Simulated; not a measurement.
# Electrostatic potential of 1T-NiSSe under 1T-VSTe

1T-NiSSe under 1T-VSTe between vacuum on both sides (LDA+U, 18 × 18 k-points in the plane). The curve is the electrostatic potential energy of an electron, averaged over planes parallel to the surface; zero is the Fermi level.

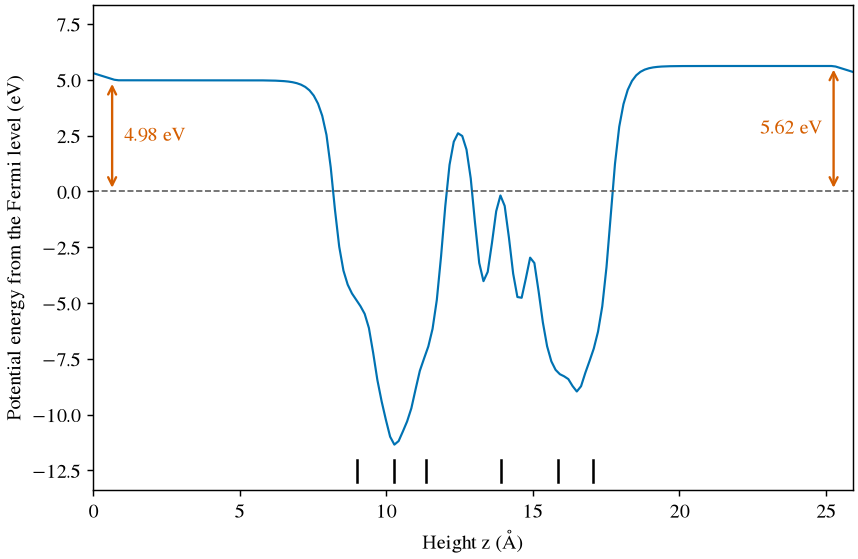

Away from the layers the potential is flat, and its height above the Fermi level is the work function: 5.62 eV on the upper face and 4.98 eV on the lower one. The difference of 0.64 eV is the step that the slab's dipole makes between its two sides. The kink at the cell's edge is the counter-step of the dipole correction. The ticks at the foot mark the six atomic layers, 8.1 Å from the first to the last. Near the atoms the curve depends on how their cores are smoothed; only its flat parts count here. Both sheets share one cell in the plane, so at least one of them is strained.

Values given without a source come from calculations.

The run (SCF, bands and DOS, LDA+U, spin-polarised, VNiTeSeS2, 6 atoms, k-mesh 18×18×1, cutoff 420 eV) took 57 s on 4 threads of Intel Xeon 6975P-C (Granite Rapids), shared host.
